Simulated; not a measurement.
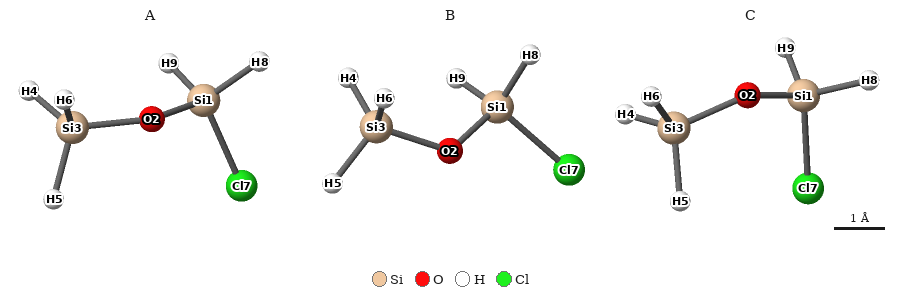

3 geometries from one relaxation of Si$_{2}$H$_{5}$OCl, in shuffled order. A ball-and-stick model, seen at a tilt.

The run prepares the start of a later molecular dynamics calculation, from a guessed geometry.

Level of theory: RKS PBE-D4/def2-SVP. Set-up: no spin polarisation; force threshold 0.02 eV/Å; at most 40 steps.

Put them in the order of the run, from the start to the converged end.

B, A, C. They are steps 0, 9, 24, at +0.244 eV, +0.026 eV relative to the last. The energy falls by 0.244 eV in 21 accepted moves (24 points after the start). The largest force component goes from 1.4 to 0.013 eV/Å. The line search rejected the trial steps at points 7, 13, 19 of the run, counted from 0. The forces were under the threshold at step 12 (counted from 0), but the run went on from there. The atom that moves furthest after the best rigid fit is Cl7 (1.30 Å). By element the largest moves are Cl 1.30 Å, O 1.15 Å, H 1.04 Å, Si 0.27 Å. Among the contacts that change: Si1–Cl7 2.130 → 2.083 Å, Si3–H4 1.460 → 1.506 Å, Si1–H8 1.459 → 1.495 Å, Si1–O2 1.680 → 1.660 Å. Bond angles that change, for instance: Si1–O2–Si3 125.0° → 140.5°, H8–Si1–H9 109.5° → 112.2°, O2–Si3–H6 109.5° → 107.0°. Among other motions, groups turn about Si1–O2 by about 125°, O2–Si3 by about 75°. The run took 30 s on 1 thread of AMD EPYC 9R45 96-Core Processor (Zen 5), with other jobs on the host, peak memory 0.15 GiB.
